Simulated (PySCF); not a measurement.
# RbCl (SMILES [Cl][Rb]): CISD/STO-3G

Aim: the energy change on altering one bond length of RbCl at CISD/STO-3G, from 2 runs. The job is set up through a Python script.

Program for the calculation: PySCF 2.14.0.

9 further runs of the same task are left out: 2 that didn't finish, 7 set aside as unsound or not needed.

## (1) Starting point

RbCl has 2 atoms, charge 0, and is taken as a singlet. As SMILES, `[Cl][Rb]`. The coordinates come from a PBE0-D4/def2-TZVP relaxation.

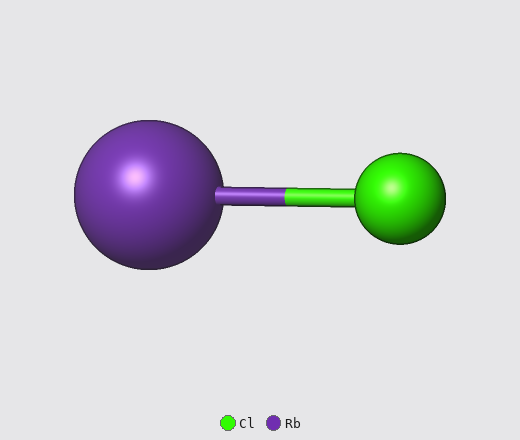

The structure, seen from a chosen angle (chlorine green, rubidium purple).

## (2) A single-point energy at CISD/STO-3G

The input, input.py:

```python
from pyscf import gto, ci

mol = gto.M(
    atom='''
Cl   0.000000   0.000000  -0.064480
Rb   0.000000   0.000000   2.779300
''',
    verbose=3,
    basis='sto-3g',
    max_memory=1860,
    charge=0,
)

hf = mol.RHF()
hf.conv_tol = 1e-10
hf.kernel()
if not hf.converged:
    hf = hf.newton().run(hf.mo_coeff, hf.mo_occ)

cisd = ci.CISD(hf, frozen=19)
cisd.kernel()
energy = cisd.e_tot
print('Final energy', energy)
```

On the command line:

```sh
$ OMP_NUM_THREADS=1 python input.py
```

Standard output:

```text
converged SCF energy = -3362.33924575966
E(RCISD) = -3362.360657351825  E_corr = -0.02141159216157806
Final energy -3362.3606573518246
```

Run time: 0.85 s. Hardware: 1 thread of Arm Neoverse V1, shared host; peak memory 0.12 GiB.

## (3) The distorted shape

The input, job.py:

```python
from pyscf import gto, scf, ci

mol = gto.Mole()
mol.atom = '''
Cl     0.000000     0.000000    -4.421014
Rb     0.000000     0.000000     5.252116
'''
mol.verbose = 4
mol.unit = 'bohr'
mol.basis = 'sto-3g'
mol.max_memory = 1860
mol.build()

mf = scf.RHF(mol)
mf.conv_tol = 1e-10
mf.kernel()
if not mf.converged:
    mf = mf.newton().run(mf.mo_coeff, mf.mo_occ)

cisd = ci.CISD(mf, frozen=19)
cisd.kernel()
energy = cisd.e_tot
print(f'total energy: {energy:.8f} hartree')
```

On the command line:

```sh
$ OMP_NUM_THREADS=1 python job.py
```

Standard output:

```text
PySCF version 2.14.0

[INPUT] num. atoms = 2
[INPUT] num. electrons = 54
[INPUT] charge = 0
[INPUT] spin (= nelec alpha-beta = 2S) = 0
[INPUT] symmetry False subgroup None
[INPUT] Mole.unit = bohr
[INPUT] Symbol           X                Y                Z      unit          X                Y                Z       unit  Magmom
[INPUT]  1 Cl     0.000000000000   0.000000000000  -2.339499857958 AA    0.000000000000   0.000000000000  -4.421014000000 Bohr   0.0
[INPUT]  2 Rb     0.000000000000   0.000000000000   2.779300096308 AA    0.000000000000   0.000000000000   5.252116000000 Bohr   0.0

nuclear repulsion = 65.0254881305224
number of shells = 15
number of NR pGTOs = 93
number of NR cGTOs = 31
basis = sto-3g
ecp = {}

******** <class 'pyscf.scf.hf.RHF'> ********
method = RHF
initial guess = minao
damping factor = 0
level_shift factor = 0
DIIS = <class 'pyscf.scf.diis.CDIIS'>
diis_start_cycle = 1
diis_space = 8
diis_damp = 0
SCF conv_tol = 1e-10
SCF conv_tol_grad = None
SCF max_cycles = 50
direct_scf = True
direct_scf_tol = 1e-13
Set gradient conv threshold to 1e-05
Initial guess from minao.
init E= -3356.93263313853
  HOMO = -0.528852839890169  LUMO = -0.00607927237022132  gap/eV = 14.22539
cycle= 1 E= -3362.22130871309  delta_E= -5.29  |g|= 0.211  |ddm|= 1.35
  HOMO = -0.0409529439371759  LUMO = 0.164927688928977  gap/eV = 5.60230
cycle= 2 E= -3362.23140980818  delta_E= -0.0101  |g|= 0.0164  |ddm|= 0.308
  HOMO = -0.0412236213710516  LUMO = 0.151773694847449  gap/eV = 5.25172
cycle= 3 E= -3362.23149067808  delta_E= -8.09e-05  |g|= 0.0022  |ddm|= 0.0286
  HOMO = -0.0414175221887954  LUMO = 0.152132042372811  gap/eV = 5.26675
cycle= 4 E= -3362.231495847  delta_E= -5.17e-06  |g|= 0.000394  |ddm|= 0.0128
  HOMO = -0.0415037563887821  LUMO = 0.152119490713671  gap/eV = 5.26876
cycle= 5 E= -3362.23149645985  delta_E= -6.13e-07  |g|= 0.000115  |ddm|= 0.00589
  HOMO = -0.0415340744121693  LUMO = 0.152134432856119  gap/eV = 5.26999
cycle= 6 E= -3362.23149652473  delta_E= -6.49e-08  |g|= 2.15e-05  |ddm|= 0.00231
  HOMO = -0.0415396975682541  LUMO = 0.152134249874435  gap/eV = 5.27014
cycle= 7 E= -3362.23149652635  delta_E= -1.62e-09  |g|= 3.41e-07  |ddm|= 0.000413
  HOMO = -0.0415395812291197  LUMO = 0.152134365097018  gap/eV = 5.27014
cycle= 8 E= -3362.23149652635  delta_E= 3.64e-12  |g|= 5.75e-08  |ddm|= 8.98e-07
  HOMO = -0.0415395861961205  LUMO = 0.152134358616697  gap/eV = 5.27014
Extra cycle  E= -3362.23149652635  delta_E= -6.82e-12  |g|= 1.6e-08  |ddm|= 1.93e-07
converged SCF energy = -3362.23149652635

******** <class 'pyscf.ci.cisd.RCISD'> ********
CISD nocc = 8, nmo = 12
frozen orbitals 19
max_cycle = 50
direct = 0
conv_tol = 1e-09
max_cycle = 50
max_space = 12
lindep = 0
nroots = 1
Init t2, MP2 energy = -0.0159505490036851
RCISD converged
E(RCISD) = -3362.250086084493  E_corr = -0.01858955813840169
total energy: -3362.25008608 hartree
```

It took 0.74 s on 1 thread of Arm Neoverse V1, shared host; peak memory 0.1 GiB.

## (4) What came out

At CISD/STO-3G, 19 core orbitals frozen:

```
                                                           quantity           value
                                          first shape: total energy  -3362.36066 Eh
                  first shape: dipole moment (Hartree–Fock density)         11.70 D
                   first shape: HOMO energy (Hartree–Fock orbitals)        -4.73 eV
                   first shape: LUMO energy (Hartree–Fock orbitals)         6.93 eV
                 first shape: HOMO–LUMO gap (Hartree–Fock orbitals)        11.66 eV
          first shape: correlation energy (19 core orbitals frozen)       -21.4 mEh
                                      distorted shape: total energy  -3362.25009 Eh
              distorted shape: dipole moment (Hartree–Fock density)         24.51 D
               distorted shape: HOMO energy (Hartree–Fock orbitals)        -1.13 eV
               distorted shape: LUMO energy (Hartree–Fock orbitals)         4.14 eV
             distorted shape: HOMO–LUMO gap (Hartree–Fock orbitals)         5.27 eV
      distorted shape: correlation energy (19 core orbitals frozen)       -18.6 mEh
energy change with the Cl1–Rb2 bond stretched from 2.844 to 5.119 Å        3.009 eV
```

With the Cl1–Rb2 bond stretched from 2.844 to 5.119 Å the energy rises by 3.01 eV (69 kcal/mol). The first shape isn't relaxed at this level, so the change isn't measured from a minimum. The minimal basis adds a large error of its own. Relativity is left out (first shape) although the molecule holds a heavy atom. Relativity is left out (distorted shape) although the molecule holds a heavy atom.
